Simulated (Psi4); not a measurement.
Single-point calculation, with input and output: ZrNH2F3

System: ZrNH2F3.
Method: B3LYP/def2-TZVPP, RKS, dispersion D4, core potentials def2 (Psi4 1.11).

The geometry was optimised with PBE0/def2-TZVP.

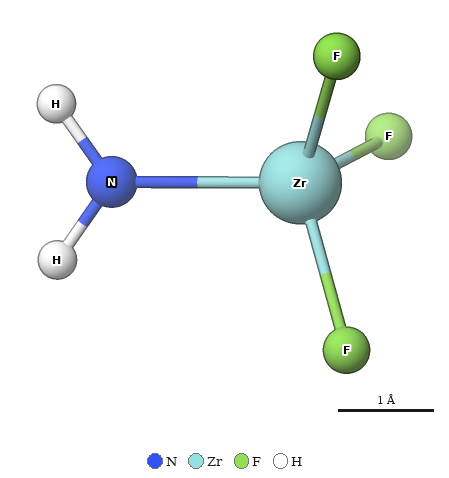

Figure 1. The structure as given in the input (ball-and-stick view, seen at a tilt). Sticks mark near contacts.

The input (job.in)
```
memory 5500 MB

molecule {
  0 1
  N
  Zr 1 2.015501
  F 2 1.904509 1 108.34648
  F 2 1.902859 3 113.90246 1 -119.81556
  F 2 1.908503 4 110.14673 1 -119.29451
  H 1 1.011439 2 125.37391 4 -16.90041
  H 1 1.011406 6 108.76496 2 178.53839
  symmetry c1
}

set {
  scf_type             df
  dft_radial_points    99
  dft_spherical_points 590
}

e_tot = energy("b3lyp-d4/def2-TZVPP")
print_variables()
```

Hardware: 2 threads of Intel Xeon (Sapphire Rapids), 192 GiB of memory available, shared host.

Launch command:
```bash
psi4 -n 2 job.in job.out
```

What the program printed
```
Psi4 1.11 release

   => Loading Basis Set <=

    Name: DEF2-TZVPP
    Role: ORBITAL
    Keyword: BASIS

    !!!  WARNING: ECP capability is in beta. Please check occupations closely.  !!!

   => B3LYP-D4(BJ,EEQ)ATM: Empirical Dispersion <=

        a1 =       0.408680
        a2 =       4.538071
       alp =      16.000000
        s6 =       1.000000
        s8 =       2.029294
        s9 =       1.000000
        ga =       3.000000
        gc =       2.000000
        wf =       6.000000

         ---------------------------------------------------------
                                   SCF
                              RKS Reference
                        2 Threads,   5245 MiB Core
         ---------------------------------------------------------

  ==> Geometry <==

    Molecular point group: c1
    Full point group: C1

    Geometry (in Angstrom), charge = 0, multiplicity = 1:

       Center              X                  Y                   Z               Mass
    ------------   -----------------  -----------------  -----------------  -----------------
         N            0.011680974232    -0.000466655427    -2.021490494852    14.003074004430
         ZR           0.011680974232    -0.000466655427    -0.005989494852    89.904697700000
         F            0.011680974232    -1.808170311354     0.593478622256    18.998403162730
         F            1.521065807565     1.003608123209     0.572338818211    18.998403162730
         F           -1.597048254763     0.806126717134     0.629448228396    18.998403162730
         H            0.535898859199     0.636209582587    -2.607022584279     1.007825032230
         H           -0.528078748182    -0.617589710584    -2.613741010842     1.007825032230

  Running in c1 symmetry.

  Rotational constants: A =      0.09375  B =      0.09040  C =      0.08813 [cm^-1]
  Rotational constants: A =   2810.51850  B =   2710.06622  C =   2642.05025 [MHz]
  Nuclear repulsion =  204.517788609584585

  Charge       = 0
  Multiplicity = 1
  Electrons    = 48
  Nalpha       = 24
  Nbeta        = 24

  ==> Algorithm <==

  SCF Algorithm Type is DF.
  DIIS enabled.
  MOM disabled.
  Fractional occupation disabled.
  Guess Type is SAD.
  Energy threshold   = 1.00e-06
  Density threshold  = 1.00e-06
  Integral threshold = 1.00e-12

  ==> Primary Basis <==

  Basis Set: DEF2-TZVPP
    Blend: DEF2-TZVPP
    Number of shells: 72
    Number of basis functions: 208
    Number of Cartesian functions: 245
    Spherical Harmonics?: true
    Max angular momentum: 4

  Core potential: DEF2-TZVPP
    Number of shells: 4
    Number of ECP primitives: 14
    Number of ECP core electrons: 28
    Max angular momentum: 3

  ==> DFT Potential <==

   => LibXC <=

    Version 7.1.2

   => Composite Functional: B3LYP-D4BJEEQATM <=

    B3LYP-d4bjeeqatm Hyb-GGA Exchange-Correlation Functional

    Deriv               =              1
    GGA                 =           TRUE
    Meta                =          FALSE

    Exchange Hybrid     =           TRUE
    MP2 Hybrid          =          FALSE

   => Exchange Functionals <=

    0.0800   Slater exchange
    0.7200         Becke 88

   => Exact (HF) Exchange <=

    0.2000               HF

   => Correlation Functionals <=

    0.1900   Vosko, Wilk & Nusair (VWN5_RPA)
    0.8100   Lee, Yang & Parr

   => LibXC Density Thresholds  <==

    XC_HYB_GGA_XC_B3LYP:  1.00E-15

   => Molecular Quadrature <=

    Radial Scheme          =       TREUTLER
    Pruning Scheme         =           NONE
    Nuclear Scheme         =       TREUTLER

    Blocking Scheme        =         OCTREE
    BS radius alpha        =              1
    Pruning alpha          =              1
    Radial Points          =             99
    Spherical Points       =            590
    Total Points           =         393125
    Total Blocks           =           2854
    Max Points             =            256
    Max Functions          =            191
    Weights Tolerance      =       1.00E-15

   => Loading Basis Set <=

    Name: (DEF2-TZVPP AUX)
    Role: JKFIT
    Keyword: DF_BASIS_SCF

  ==> Integral Setup <==

  DFHelper Memory: AOs need 0.192 GiB; user supplied 2.317 GiB.
  SCF_SUBTYPE=INCORE selected. In-core MEM_DF algorithm will be used.
  Using in-core AOs.

  ==> MemDFJK: Density-Fitted J/K Matrices <==

    J tasked:                   Yes
    K tasked:                   Yes
    wK tasked:                   No
    Memory [MiB]:              2373
    Algorithm:                 Core
    Schwarz Cutoff:           1E-12
    Mask sparsity (%):       8.7371
    Fitting Condition:        1E-10

   => Auxiliary Basis Set <=

  Basis Set: (DEF2-TZVPP AUX)
    Blend: DEF2-UNIVERSAL-JKFIT
    Number of shells: 161
    Number of basis functions: 599
    Number of Cartesian functions: 796
    Spherical Harmonics?: true
    Max angular momentum: 6

  Cached 100.0% of DFT collocation blocks in 1.524 [GiB].

  Minimum eigenvalue in the overlap matrix is 1.1355388327E-03.
  Reciprocal condition number of the overlap matrix is 1.7017096154E-04.
    Using symmetric orthogonalization.

  ==> Pre-Iterations <==

  SCF Guess: Superposition of Atomic Densities via on-the-fly atomic UHF (no occupation information).

   -------------------------
    Irrep   Nso     Nmo
   -------------------------
     A        208     208
   -------------------------
    Total     208     208
   -------------------------

  ==> Iterations <==

                           Total Energy        Delta E     RMS |[F,P]|

   @DF-RKS iter SAD:  -401.92697749943687   -4.01927e+02   0.00000e+00
   @DF-RKS iter   1:  -402.44345024809132   -5.16473e-01   6.22056e-03 ADIIS/DIIS
   @DF-RKS iter   2:  -399.67272365709954    2.77073e+00   1.38265e-02 ADIIS/DIIS
   @DF-RKS iter   3:  -402.98725936389070   -3.31454e+00   1.59952e-03 ADIIS/DIIS
   @DF-RKS iter   4:  -403.03369019890317   -4.64308e-02   5.36113e-04 ADIIS/DIIS
   @DF-RKS iter   5:  -403.03673942001200   -3.04922e-03   3.79614e-04 ADIIS/DIIS
   @DF-RKS iter   6:  -403.03909804206245   -2.35862e-03   2.63977e-05 DIIS
   @DF-RKS iter   7:  -403.03910653872026   -8.49666e-06   9.59279e-06 DIIS
   @DF-RKS iter   8:  -403.03910811119312   -1.57247e-06   3.28094e-06 DIIS
   @DF-RKS iter   9:  -403.03910821397784   -1.02785e-07   1.70585e-06 DIIS
   @DF-RKS iter  10:  -403.03910825577827   -4.18004e-08   9.62765e-08 DIIS
  Energy and wave function converged.

  ==> Post-Iterations <==

   Electrons on quadrature grid:
      Ntotal   =   47.9999951355 ; deviation = -4.864e-06

    Orbital Energies [Eh]
    ---------------------

    Doubly Occupied:

       1A    -24.671426     2A    -24.667063     3A    -24.660930
       4A    -14.312262     5A     -2.174305     6A     -1.344498
       7A     -1.337462     8A     -1.316755     9A     -1.143324
      10A     -1.116344    11A     -1.114482    12A     -0.842172
      13A     -0.504693    14A     -0.461736    15A     -0.459070
      16A     -0.450498    17A     -0.440183    18A     -0.438965
      19A     -0.431570    20A     -0.419115    21A     -0.415627
      22A     -0.412585    23A     -0.396063    24A     -0.291780

    Virtual:

      25A     -0.047786    26A     -0.032985    27A     -0.027679
      28A     -0.004473    29A     -0.000369    30A      0.010935
      31A      0.016775    32A      0.026339    33A      0.032901
      34A      0.096019    35A      0.110603    36A      0.125041
      37A      0.158597    38A      0.159024    39A      0.162625
      40A      0.186879    41A      0.192258    42A      0.208197
      43A      0.214231    44A      0.241281    45A      0.339877
      46A      0.395418    47A      0.404907    48A      0.438556
      49A      0.453613    50A      0.476896    51A      0.492235
      52A      0.505054    53A      0.546821    54A      0.561894
      55A      0.572996    56A      0.587832    57A      0.623758
      58A      0.627184    59A      0.646631    60A      0.652527
      61A      0.678636    62A      0.690209    63A      0.705033
      64A      0.712533    65A      0.758311    66A      0.772534
      67A      0.776166    68A      0.786098    69A      0.803929
      70A      0.824745    71A      0.831800    72A      0.847481
      73A      0.869113    74A      0.889609    75A      0.970644
      76A      1.021529    77A      1.029552    78A      1.039195
      79A      1.061852    80A      1.125082    81A      1.140048
      82A      1.156160    83A      1.185974    84A      1.200772
      85A      1.267240    86A      1.292157    87A      1.310725
      88A      1.325176    89A      1.355217    90A      1.447282
      91A      1.499000    92A      1.516544    93A      1.523021
      94A      1.553971    95A      1.576040    96A      1.592889
      97A      1.605460    98A      1.632213    99A      1.637431
     100A      1.650554   101A      1.680650   102A      1.683356
     103A      1.724242   104A      1.768600   105A      1.826697
     106A      2.071388   107A      2.076384   108A      2.097807
     109A      2.131667   110A      2.144739   111A      2.162032
     112A      2.208263   113A      2.303224   114A      2.442735
     115A      2.479865   116A      2.498387   117A      2.550469
     118A      2.620909   119A      2.631369   120A      2.643409
     121A      2.659067   122A      2.662383   123A      2.685341
     124A      2.699051   125A      2.949970   126A      3.020713
     127A      3.066342   128A      3.157445   129A      3.287184
     130A      3.298119   131A      3.306994   132A      3.325185
     133A      3.337329   134A      3.347273   135A      3.358489
     136A      3.377107   137A      3.491322   138A      3.530277
     139A      3.661025   140A      3.681277   141A      3.788261
     142A      3.793426   143A      3.823819   144A      3.884013
     145A      3.905824   146A      3.913726   147A      3.975801
     148A      4.086573   149A      4.116651   150A      4.178239
     151A      4.223809   152A      4.235057   153A      4.448497
     154A      4.474007   155A      4.553912   156A      4.697949
     157A      4.834393   158A      4.943632   159A      5.413040
     160A      5.470918   161A      5.507772   162A      5.615728
     163A      5.677056   164A      6.048719   165A      6.407807
     166A      6.490277   167A      6.855383   168A      6.857137
     169A      6.857997   170A      6.860481   171A      6.862598
     172A      6.864131   173A      6.867008   174A      6.868157
     175A      6.869182   176A      6.870967   177A      6.872239
     178A      6.875512   179A      6.898679   180A      6.901231
     181A      6.903130   182A      6.908763   183A      6.910534
     184A      6.916644   185A      6.927632   186A      6.929494
     187A      6.949896   188A      8.304661   189A      8.308799
     190A      8.316956   191A      8.339966   192A      8.355092
     193A      8.369983   194A      8.546061   195A      8.567779
     196A      8.584710   197A      8.672993   198A      8.676172
     199A      8.681660   200A      8.710352   201A      8.713999
     202A      8.725782   203A     20.152883   204A     32.469769
     205A     56.826044   206A     56.858372   207A     56.940816
     208A     71.389959

    Final Occupation by Irrep:
              A
    DOCC [    24 ]
    NA   [    24 ]
    NB   [    24 ]

  @DF-RKS Final Energy:  -403.03910825577827

   => Energetics <=

    Nuclear Repulsion Energy =            204.5177886095845849
    One-Electron Energy =                -981.2873437513297858
    Two-Electron Energy =                 410.2723554859378510
    DFT Exchange-Correlation Energy =     -36.5346336184995835
    Empirical Dispersion Energy =          -0.0072749814713786
    VV10 Nonlocal Energy =                  0.0000000000000000
    Total Energy =                       -403.0391082557782738

Computation Completed

Properties will be evaluated at   0.000000,   0.000000,   0.000000 [a0]

Properties computed using the SCF density matrix

 Multipole Moments:

 ------------------------------------------------------------------------------------
     Multipole            Electronic (a.u.)      Nuclear  (a.u.)        Total (a.u.)
 ------------------------------------------------------------------------------------

 L = 1.  Multiply by 2.5417464519 to convert [e a0] to [Debye]
 Dipole X            :          0.7605957           -0.6594287            0.1011670
 Dipole Y            :         -0.0409588            0.0450401            0.0040813
 Dipole Z            :          5.2312292           -6.2090353           -0.9778061
 Magnitude           :                                                    0.9830342

 ------------------------------------------------------------------------------------

	total time  =         14 seconds =       0.23 minutes

  Variable Map:
  ----------------------------------------------------------------------------
  "B3LYP-D4(BJ,EEQ)ATM DISPERSION CORRECTION ENERGY" =>      -0.007274981471
  "CURRENT ENERGY"                                   =>    -403.039108255778
  "CURRENT REFERENCE ENERGY"                         =>    -403.039108255778
  "DD SOLVATION ENERGY"                              =>       0.000000000000
  "DFT FUNCTIONAL TOTAL ENERGY"                      =>    -403.031833274307
  "DFT TOTAL ENERGY"                                 =>    -403.039108255778
  "DFT VV10 ENERGY"                                  =>       0.000000000000
  "DFT XC ENERGY"                                    =>     -36.534633618500
  "DISPERSION CORRECTION ENERGY"                     =>      -0.007274981471
  "GRID ELECTRONS ALPHA"                             =>      23.999997567755
  "GRID ELECTRONS BETA"                              =>      23.999997567755
  "GRID ELECTRONS TOTAL"                             =>      47.999995135510
  "NUCLEAR REPULSION ENERGY"                         =>     204.517788609585
  "ONE-ELECTRON ENERGY"                              =>    -981.287343751330
  "PCM POLARIZATION ENERGY"                          =>       0.000000000000
  "PE ENERGY"                                        =>       0.000000000000
  "SCF ITERATION ENERGY"                             =>    -403.039108255778
  "SCF ITERATIONS"                                   =>      10.000000000000
  "SCF TOTAL ENERGY"                                 =>    -403.039108255778
  "TWO-ELECTRON ENERGY"                              =>     410.272355485938
  "XC GRID RADIAL POINTS"                            =>      99.000000000000
  "XC GRID SPHERICAL POINTS"                         =>     590.000000000000
  "XC GRID TOTAL POINTS"                             =>  393125.000000000000

  Array Variable Map:
  ----------------------------------------------------------------------------
  "CURRENT DIPOLE"                                   =>       0.101167016177 ... -0.977806107083 1 by 3
  "SCF DIPOLE"                                       =>       0.101167016177 ... -0.977806107083 1 by 3
  "SCF TOTAL ENERGIES"                               =>    -401.926977499437 ... -403.039108255778 1 by 11

    Psi4 run time: 0:00:13.99
```

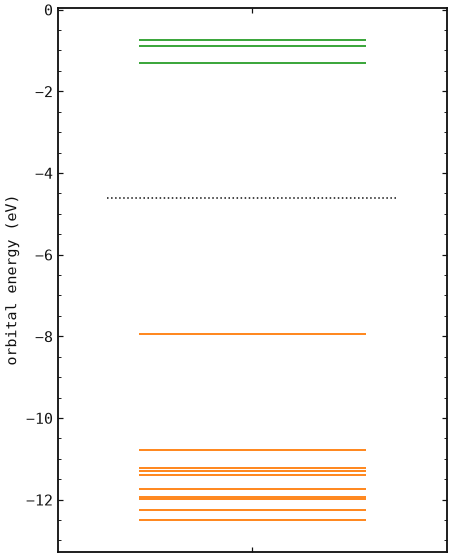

Figure 2. Orbital energies near the frontier; the dotted line parts filled from empty levels, and levels within 0.02 eV of each other stand side by side. Highest filled −7.94 eV, lowest empty −1.30 eV, 6.64 eV apart.

Summary

```json
{"quantity": "outcome", "value": "converged"}
{"quantity": "total energy", "value": "−403.039108 hartree"}
{"quantity": "dispersion energy", "value": "−0.007275 hartree"}
{"quantity": "basis functions", "value": "208"}
{"quantity": "HOMO", "value": "−7.94 eV"}
{"quantity": "LUMO", "value": "−1.30 eV"}
{"quantity": "dipole moment", "value": "2.50 D"}
{"quantity": "wall time", "value": "16 s (CPU time 45 s)"}
{"quantity": "peak memory", "value": "2 GiB"}
```
